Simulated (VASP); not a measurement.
# Mo under a change of volume

Wanted: the elastic response of Mo to a change of volume, with a fit that predicts a row left out.

Method: PBEsol; plane waves and PAW (Mo_sv), in the first sound run; inputs show where later runs differ, in VASP 6.6.1.

## (1) The starting structure

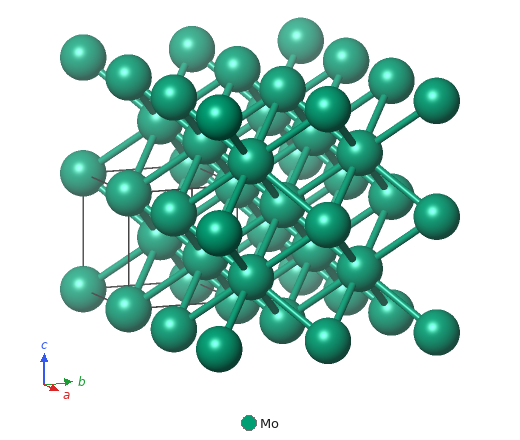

The cell as given, slightly off an axis (molybdenum teal). 3×2×2 cells are drawn. This picture shows the conventional cell, with its axes. Some periodic images of atoms are drawn too.

## (2) Relax the crystal, PBEsol

The series starts from the cell that this level prefers, so that zero strain is near zero stress.

This step took 2 runs in a row; the last is shown.

Level: PBEsol; plane waves and PAW (Mo_sv).

INCAR

```
SYSTEM = Mo
PREC = Accurate
ENCUT = 450
EDIFF = 1E-07
NELM = 120
ISMEAR = 1
SIGMA = 0.15
LREAL = .FALSE.
ALGO = Normal
GGA = PS
NBANDS = 13
LASPH = .TRUE.
LORBIT = 11
LWAVE = .FALSE.
LCHARG = .FALSE.
KPAR = 8
IBRION = 2
NSW = 40
ISIF = 3
EDIFFG = -0.005
POTIM = 0.4
```

POSCAR

```
Mo
1.0
   -1.5655819394      1.5655819394      1.5655819394
    1.5655819394     -1.5655819394      1.5655819394
    1.5655819394      1.5655819394     -1.5655819394
Mo
1
Direct
    0.0000000000      0.0000000000      0.0000000000
```

KPOINTS

```
Automatic mesh
0
Gamma
26 26 26
0 0 0
```

PAW data sets: Mo_sv (PBE family, release 64).

Command:

```bash
> mpirun -np 8 vasp_std
```

The log of the run:

```text
[banner, memory and clock lines left out]
running    8 mpi-ranks, on    1 nodes
[...]
|                                                                             |
|           W    W    AA    RRRRR   N    N  II  N    N   GGGG   !!!           |
|           W    W   A  A   R    R  NN   N  II  NN   N  G    G  !!!           |
|           W    W  A    A  R    R  N N  N  II  N N  N  G       !!!           |
|           W WW W  AAAAAA  RRRRR   N  N N  II  N  N N  G  GGG   !            |
|           WW  WW  A    A  R   R   N   NN  II  N   NN  G    G                |
|           W    W  A    A  R    R  N    N  II  N    N   GGGG   !!!           |
|                                                                             |
|     For optimal performance we recommend to set                             |
|       NCORE = 2 up to number-of-cores-per-socket                            |
|     NCORE specifies how many cores store one orbital (NPAR=cpu/NCORE).      |
|     This setting can greatly improve the performance of VASP for DFT.       |
[...]
|     You enforced a specific xc type in the INCAR file but a different       |
|     [... a line on the potential file left out ...]
|     I HOPE YOU KNOW WHAT YOU ARE DOING!                                     |
|                                                                             |

 LDA part: xc-table for (Slater+PW92), standard interpolation
 POSCAR, INCAR and KPOINTS ok, starting setup
[...]
entering main loop
       N       E                     dE             d eps       ncg     rms          rms(c)
DAV:   1     0.804807818594E+02    0.80481E+02   -0.74282E+03 13535   0.995E+02
DAV:   2    -0.115735134530E+02   -0.92054E+02   -0.88734E+02 15316   0.290E+02
DAV:   3    -0.125295392986E+02   -0.95603E+00   -0.95425E+00 14776   0.295E+01
DAV:   4    -0.125315574256E+02   -0.20181E-02   -0.20181E-02 15011   0.166E+00
[...]
DAV:  10    -0.117785050717E+02   -0.69807E-05   -0.83488E-06 13896   0.331E-02    0.446E-03
DAV:  11    -0.117785052633E+02   -0.19159E-06   -0.72445E-08 11104   0.292E-03    0.826E-04
DAV:  12    -0.117785051810E+02    0.82241E-07   -0.70165E-09  6998   0.104E-03
   1 F= -.11778505E+02 E0= -.11778698E+02  d E =-.117785E+02
[...]
reached required accuracy - stopping structural energy minimisation
```

The job ended after 10 s (8 MPI ranks of Intel Xeon Platinum 8259CL at 2.50GHz (Skylake/Cascade Lake), shared host; peak memory 1.5 GiB).

The logs omit lines about the potential files and the build; timing stands in the text.

From OUTCAR (step 2):

```text
  Total       -0.0005047     -0.0005047     -0.0005047      0.0000000      0.0000000      0.0000000
  in kB       -0.0526770     -0.0526770     -0.0526770      0.0000000      0.0000000      0.0000000
  external PRESSURE =      -0.0526770 kB  Pullay stress =       0.0000000 kB

 POSITION                                       TOTAL-FORCE (eV/Angst)
 -----------------------------------------------------------------------------------
      0.00000      0.00000      0.00000        -0.000000      0.000000      0.000000
 -----------------------------------------------------------------------------------
    total drift:                                0.000000     -0.000000      0.000000

  FREE ENERGIE OF THE ION-ELECTRON SYSTEM (eV)
  ---------------------------------------------------
  free  energy   TOTEN  =       -11.7785051810 eV

  energy  without entropy=      -11.7790832944  energy(sigma->0) =      -11.77869789

 reached required accuracy - stopping structural energy minimisation

[... 3 further parts left out ...]
[key lines of the parts left out:]
E-fermi :  12.7415
```

Read from the output:

* energy(sigma→0) of the program: -11.7787 eV
* stress, compression positive: xx, yy, zz -0.01, -0.01, -0.01 GPa
* volume: 15.349 Å³
* ionic steps: 1

## (3) Relax at fixed volume, PBEsol

One member in full: the volume is scaled by 0.98, and the cell is held.

Level: PBEsol; plane waves and PAW (Mo_sv).

Edit INCAR of step 2 so:

```diff
@@ -15,7 +15,8 @@
 LCHARG = .FALSE.
-KPAR = 8
+KPAR = 2
 IBRION = 2
 NSW = 40
-ISIF = 3
-EDIFFG = -0.005
+ISIF = 2
+EDIFFG = -0.004
 POTIM = 0.4
+MAXMIX = 40
```

POSCAR

```
Mo
1.0
   -1.5550743615      1.5550743615      1.5550743615
    1.5550743615     -1.5550743615      1.5550743615
    1.5550743615      1.5550743615     -1.5550743615
Mo
1
Direct
    0.0000000000      0.0000000000      0.0000000000
```

KPOINTS is that of step 2.

Command:

```bash
> mpirun -np 2 vasp_std
```

The log of the run:

```text
[banner, memory and clock lines left out]
running    2 mpi-ranks, on    1 nodes
[...]
[... a notice as in an earlier step ...]

 LDA part: xc-table for (Slater+PW92), standard interpolation
 POSCAR, INCAR and KPOINTS ok, starting setup
[...]
entering main loop
       N       E                     dE             d eps       ncg     rms          rms(c)
DAV:   1     0.819154665774E+02    0.81915E+02   -0.74235E+03 13522   0.998E+02
DAV:   2    -0.115144007101E+02   -0.93430E+02   -0.89868E+02 15276   0.292E+02
DAV:   3    -0.125018532963E+02   -0.98745E+00   -0.98472E+00 14866   0.300E+01
DAV:   4    -0.125039538343E+02   -0.21005E-02   -0.21005E-02 14996   0.167E+00
[...]
DAV:  10    -0.117724970562E+02   -0.67419E-05   -0.83180E-06 13881   0.334E-02    0.441E-03
DAV:  11    -0.117724972668E+02   -0.21064E-06   -0.64671E-08 11071   0.277E-03    0.777E-04
DAV:  12    -0.117724971819E+02    0.84944E-07   -0.58503E-09  7068   0.937E-04
   1 F= -.11772497E+02 E0= -.11772662E+02  d E =-.117725E+02
[...]
reached required accuracy - stopping structural energy minimisation
```

The job ended after 30 s (2 MPI ranks; peak memory 0.35 GiB).

OUTCAR, selected parts (step 3):

```text
  Total        0.5539405      0.5539405      0.5539405      0.0000000      0.0000000     -0.0000000
  in kB       59.0011191     59.0011191     59.0011191      0.0000000      0.0000000     -0.0000000
  external PRESSURE =      59.0011191 kB  Pullay stress =       0.0000000 kB

 POSITION                                       TOTAL-FORCE (eV/Angst)
 -----------------------------------------------------------------------------------
      0.00000      0.00000      0.00000         0.000000      0.000000     -0.000000
 -----------------------------------------------------------------------------------
    total drift:                                0.000000     -0.000000     -0.000000

  FREE ENERGIE OF THE ION-ELECTRON SYSTEM (eV)
  ---------------------------------------------------
  free  energy   TOTEN  =       -11.7724971819 eV

  energy  without entropy=      -11.7729927545  energy(sigma->0) =      -11.77266237

[... 2 parts as in an earlier step ...]

[... 2 further parts left out ...]
[key lines of the parts left out:]
E-fermi :  13.0793
```

Read from the output:

* energy(sigma→0) of the program: -11.7727 eV
* stress, compression positive: xx, yy, zz 5.90, 5.90, 5.90 GPa
* ionic steps: 1

## (4) All members

The other members went through these steps as far as the tables show, with the same cutoff and, step by step, the same mesh; 9 runs are not shown. The session took 0.23 core hours (wall time by ranks) on a shared machine.

```
volume over the relaxed volume  volume (Å³/atom)  pressure (GPa)  energy above the unstrained row (meV/atom)
                         0.940            14.428          19.679                                      55.083
                         0.960            14.735          12.438                                      23.975
                         0.980            15.042           5.900                                       6.036
                         0.990            15.196               ?                                           ?
                             1            15.349          -0.005                                       0.000
                         1.010            15.503          -2.740                                       1.084
                         1.020            15.656          -5.340                                       4.729
                         1.040            15.963         -10.155                                      19.204
                         1.060            16.270         -14.494                                      42.460
```

## (5) A fit to the known rows

Fitting a cubic to the 8 known rows (u: logarithm of the volume ratio) gives pressure = − 506.3 u³ + 576.6 u² − 280.5 u − 0.006810 in GPa; the residuals are 0.0015 GPa r.m.s.

At u = -0.01005 this predicts 2.871 GPa.

## (6) Checking the prediction

The calculation gives 2.872 GPa, so the prediction is 0.001 GPa too low.

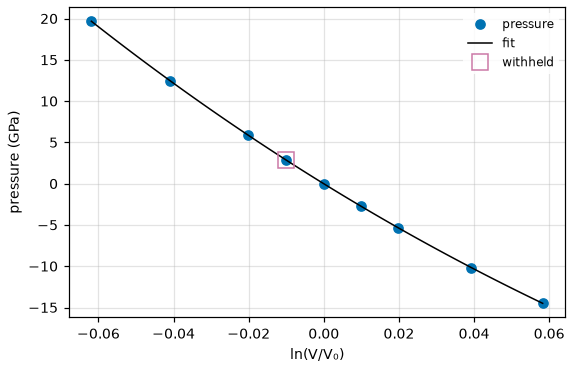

The rows, the fit and the withheld row.

A cubic of the pressure in ln(V/V₀) through all rows has the slope −B at V₀: B = 281 GPa, and its curvature gives B′ = 4.1.

## (7) Summary of results

```json
{
 "error of the predicted pressure": "-0.001 GPa",
 "bulk modulus": "281 GPa"
}
```

**Reading.** The slope of the energy gives 0.24 GPa at the relaxed volume where the pressure column has -0.01 GPa, a mark of the finite basis or of the smearing. These are static values: temperature and zero-point motion are left out. In a metal the slopes also depend on mesh and smearing, which were held through the series.

[Lines on the potential files, build, host, timing and source positions are cut from VASP's logs without a mark.]

[Logs are printed without paths, hosts, clocks, repeated set-up lines and the standing remarks that a program may print on its own settings, such as how far it seeks lower states.]

[Hosts, paths, dates, database ids (printed as entryN), source tags and the programs' standing remarks are cut or masked in the printed files.]

[In band tables of VASP the shares of atoms and orbitals are scaled to a sum of 1 inside the atoms' spheres.]
